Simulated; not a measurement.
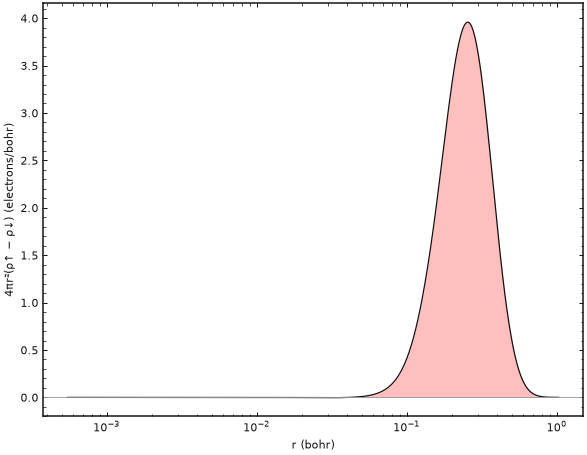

System: U⁴⁵⁺ (Z = 92, 47 electrons), configuration [Kr] 4d10 4f1 (high spin). Theory: scalar-relativistic Kohn-Sham, SCAN, spin-polarised, spherical densities, finite nucleus (computed with the in-house radial solver).

```
Z 92
configuration [Kr] 4d10 4f1
relativity scalar-relativistic
functional scan,scan
spin polarised
nucleus finite rms 5.8571 fm
c 137.035999084
```

The plot shows the radial spin density.

Q: Describe it and give its main numbers.

Answer: The curve integrates to 1 unpaired electron, held by 4f (+1). Its largest value, 3.96 electrons/bohr, lies near r = 0.25 bohr. Regions of the opposite sign are negligible.

Time and hardware: the run behind this needed 0.24 s on one thread (processor not recorded).
